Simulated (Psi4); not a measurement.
# A workflow on SnO (tin(ii) oxide)

We compute a geometry optimisation (B97-3c/def2-mTZVP), then vibrational wavenumbers of SnO (tin(ii) oxide). 

The results are computed with Psi4 1.11.

## 1. Starting point

SnO has 2 atoms, charge 0, and is taken as a singlet. SMILES: `[O]=[Sn]`. The coordinates come from a PBE0-D4/def2-TZVP relaxation. The run starts from this shape.

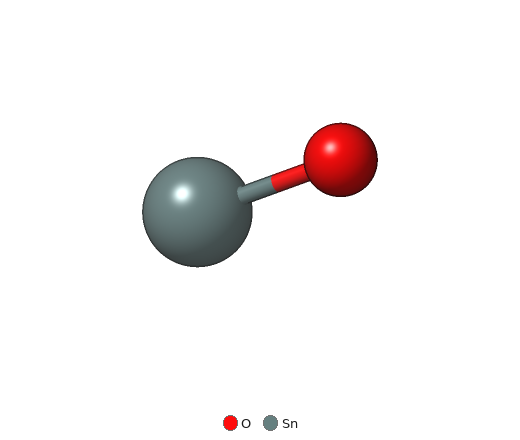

The structure, seen from a chosen angle (oxygen red, tin teal).

## 2. A structure relaxation at B97-3c/def2-mTZVP (density fitting, core potential) (run 1)

job.py

```python
import psi4

psi4.set_memory(1600000000)
psi4.set_num_threads(1)
psi4.core.set_output_file('osn.out', False)

mol = psi4.geometry("""
O
Sn 1 1.81774
units angstrom
""")

psi4.set_options({
    'geom_maxiter': 60,
})

energy_value = psi4.optimize('b97-3c')
print(f'b97-3c energy: {energy_value:.10f} Eh')
print(mol.to_string(dtype='xyz', units='Angstrom'))
for k, v in sorted(psi4.core.scalar_variables().items()):
    print(f'{k:45s} {v:18.10f}')
```

Started as:

```
$ python job.py
```

osn.out:

```text
[...]
    !!!  WARNING: ECP capability is in beta. Please check occupations closely.  !!!
[...]
  Running in c2v symmetry.
[...]
  Nuclear repulsion =   51.236804536358335
[...]
  Multiplicity = 1
[...]
  Nalpha       = 15
  Nbeta        = 15
[...]
    Number of basis functions: 60
[...]
   @DF-RKS iter   1:  -289.34096549525214   -8.40286e-01   3.27182e-02 DIIS/ADIIS
[...]
    !!!  WARNING: ECP capability is in beta. Please check occupations closely.  !!!
[...]
   @DF-RKS iter   8:  -289.87564885332944   -5.68434e-14   1.53291e-10 DIIS
[...]
    Orbital Energies [Eh]
    ---------------------
    Doubly Occupied:
       1A1   -18.714089     2A1    -4.924116     1B1    -3.307857
       1B2    -3.307857     3A1    -3.295602     4A1    -0.977897
       5A1    -0.969435     1A2    -0.969435     2B1    -0.960015
       2B2    -0.960015     6A1    -0.777839     7A1    -0.392698
       3B2    -0.240748     3B1    -0.240748     8A1    -0.237604
[...]
  @DF-RKS Final Energy:  -289.87564885332944
   => Energetics <=
    Nuclear Repulsion Energy =             50.4476436769333603
    One-Electron Energy =                -581.3419045193718375
    Two-Electron Energy =                 267.9636313271872154
    DFT Exchange-Correlation Energy =     -26.9388862645187963
    Empirical Dispersion Energy =          -0.0061330735594237
    VV10 Nonlocal Energy =                  0.0000000000000000
    Total Energy =                       -289.8756488533294373
[...]
 Multipole Moments:
 ------------------------------------------------------------------------------------
     Multipole            Electronic (a.u.)      Nuclear  (a.u.)        Total (a.u.)
 ------------------------------------------------------------------------------------
 L = 1.  Multiply by 2.5417464519 to convert [e a0] to [Debye]
 Dipole X            :          0.0000000            0.0000000            0.0000000
 Dipole Y            :          0.0000000            0.0000000            0.0000000
 Dipole Z            :         17.1414412          -15.5914286            1.5500125
 Magnitude           :                                                    1.5500125
[...]
  -Total Gradient:
     Atom            X                  Y                   Z
    ------   -----------------  -----------------  -----------------
       1        0.000000000000    -0.000000000000    -0.000057473746
       2        0.000000000000     0.000000000000     0.000036232662
[...]
    Final optimized geometry and variables:
    Molecular point group: c2v
    Full point group: C_inf_v
    Geometry (in Angstrom), charge = 0, multiplicity = 1:
    O
    SN            1    1.846175
[set-up sections that repeat, and orbital energies of the middle runs, are left out above]
```

The script printed:

```text
Some dependencies such as QCElemental have not yet finished migration to pydantic v2. If issues are encountered please downgrade pydantic or upgrade QCElemental as appropriate
Optimizer: Optimization complete!
b97-3c energy: -289.8756488533 Eh
2
0 1 OSn
O                     0.000000000000     0.000000000000    -1.628882776834
Sn                    0.000000000000     0.000000000000     0.217292431553

B973C DISPERSION CORRECTION ENERGY                 -0.0021403914
CURRENT ENERGY                                   -289.8756488533
CURRENT REFERENCE ENERGY                         -289.8756488533
DD SOLVATION ENERGY                                 0.0000000000
DFT FUNCTIONAL TOTAL ENERGY                      -289.8695157798
DFT TOTAL ENERGY                                 -289.8756488533
DFT VV10 ENERGY                                     0.0000000000
DFT XC ENERGY                                     -26.9388862645
DISPERSION CORRECTION ENERGY                       -0.0021403914
GRID ELECTRONS ALPHA                               14.9999940200
GRID ELECTRONS BETA                                14.9999940200
GRID ELECTRONS TOTAL                               29.9999880400
NUCLEAR REPULSION ENERGY                           50.4476436769
ONE-ELECTRON ENERGY                              -581.3419045194
OPTIMIZATION ITERATIONS                             4.0000000000
PCM POLARIZATION ENERGY                             0.0000000000
PE ENERGY                                           0.0000000000
SCF ITERATION ENERGY                             -289.8756488533
SCF ITERATIONS                                      8.0000000000
SCF TOTAL ENERGY                                 -289.8756488533
TWO-ELECTRON ENERGY                               267.9636313272
XC GRID RADIAL POINTS                              75.0000000000
XC GRID SPHERICAL POINTS                          302.0000000000
XC GRID TOTAL POINTS                            43230.0000000000
```

It took 16 s on 1 thread of Intel Xeon Platinum 8259CL at 2.50GHz (Skylake/Cascade Lake), shared host; peak memory 0.32 GiB.

The path in brief:

```csv
step,energy from the first frame kept (eV),largest force (eV/Å)
0,0.0000,1.0405
1,-0.0107,0.4547
2,-0.0138,0.0338
3,-0.0138,0.0030
```

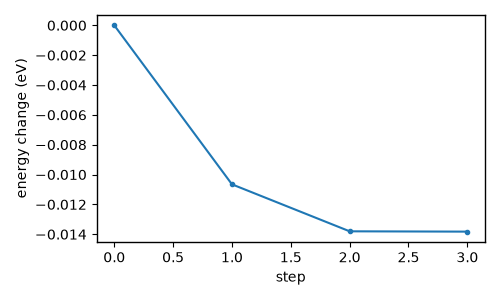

Energy along the run.

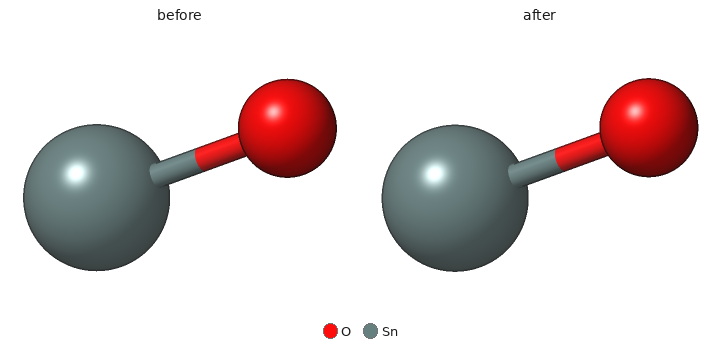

Before and after, at one scale.

After the run. Bond lengths: O1–Sn2 1.846 Å.

## 3. Vibrational wavenumbers at B97-3c/def2-mTZVP (density fitting, core potential) (run 2)

job.dat

```
memory 1.6 GB

molecule molecule1 {
  0 1
  O
  Sn 1 R2

  R2 = 1.846175
}

set reference rks
set t 298.15
set rotational_symmetry_number 1

e, wfn = frequencies('b97-3c', return_wfn=True)
```

Started as:

```
$ psi4 job.dat job.out -n 1
```

job.out, shortened:

```text
[...]
    !!!  WARNING: ECP capability is in beta. Please check occupations closely.  !!!
[...]
  Running in c2v symmetry.
[...]
  Nuclear repulsion =   50.447649371224294
[...]
  Multiplicity = 1
[...]
  Nalpha       = 15
  Nbeta        = 15
[...]
    Number of basis functions: 60
[...]
   @DF-RKS iter   1:  -289.30369782197721   -8.90674e-01   3.37690e-02 ADIIS/DIIS
[...]
  Running in cs symmetry.
[...]
   @DF-RKS iter  13:  -289.87564885268159   -3.97904e-13   5.51148e-10 DIIS
[...]
  @DF-RKS Final Energy:  -289.87564885268159
   => Energetics <=
    Nuclear Repulsion Energy =             50.4476457000196703
    One-Electron Energy =                -581.3419085791223324
    Two-Electron Energy =                 267.9636334000277884
    DFT Exchange-Correlation Energy =     -26.9388862991415969
    Empirical Dispersion Energy =          -0.0061330744650745
    VV10 Nonlocal Energy =                  0.0000000000000000
    Total Energy =                       -289.8756488526815929
[...]
 Multipole Moments:
 ------------------------------------------------------------------------------------
     Multipole            Electronic (a.u.)      Nuclear  (a.u.)        Total (a.u.)
 ------------------------------------------------------------------------------------
 L = 1.  Multiply by 2.5417464519 to convert [e a0] to [Debye]
 Dipole X            :          0.0000000            0.0000000            0.0000000
 Dipole Y            :          0.0065395           -0.0059482            0.0005913
 Dipole Z            :         17.1414392          -15.5914269            1.5500123
 Magnitude           :                                                    1.5500124
[...]
  -Total Gradient:
     Atom            X                  Y                   Z
    ------   -----------------  -----------------  -----------------
       1        0.000000000000    -0.000000021129    -0.000057426856
       2        0.000000000000     0.000000013017     0.000036184146
[...]
  ==> Harmonic Vibrational Analysis <==
[...]
  Freq [cm^-1]                 798.1699
[...]
  IR activ [km/mol]            50.0056
[...]
  Total E_0, Enthalpy at 0 [K]                                                         -289.87383049 [Eh]
[...]
  Total H, Enthalpy at  298.15 [K]                                                     -289.87044691 [Eh]
[...]
  Total G, Gibbs energy at  298.15 [K]                                                 -289.89682206 [Eh]
[...]
```

Wall time 20 s (1 thread of Intel Xeon Platinum 8259CL at 2.50GHz (Skylake/Cascade Lake), shared host); peak memory 0.3 GiB.

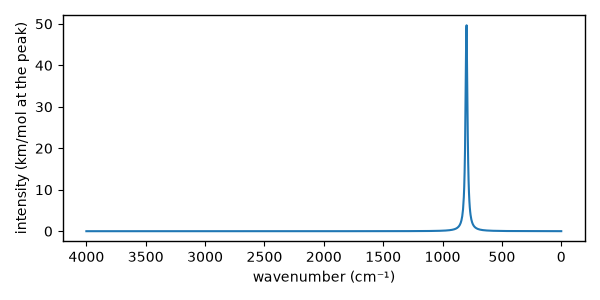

Harmonic infrared spectrum, unscaled, lines broadened by 10 cm⁻¹.

## 4. Results

| quantity | value |
| --- | --- |
| run 1, B97-3c/def2-mTZVP: total energy at the end | -289.87565 Eh |
| run 1, B97-3c/def2-mTZVP: dipole moment | 3.94 D |
| run 1, B97-3c/def2-mTZVP: HOMO energy | -6.47 eV |
| run 1, B97-3c/def2-mTZVP: LUMO energy | -2.96 eV |
| run 1, B97-3c/def2-mTZVP: HOMO–LUMO gap | 3.50 eV |
| run 1, B97-3c/def2-mTZVP: bond length | 1.846 Å |
| run 2, B97-3c/def2-mTZVP: harmonic wavenumber | 798 cm⁻¹ |
| run 2, B97-3c/def2-mTZVP: zero-point energy | 4.8 kJ/mol |
| run 2, B97-3c/def2-mTZVP: ideal-gas entropy at 298.15 K (symmetry number 1 as used) | 55.5 cal/(mol K) |

The optimisation (run 1, B97-3c/def2-mTZVP) took 4 steps and changed the energy by -0.014 eV. The one mode (run 2, B97-3c/def2-mTZVP) is real, so the shape is a minimum at this level.
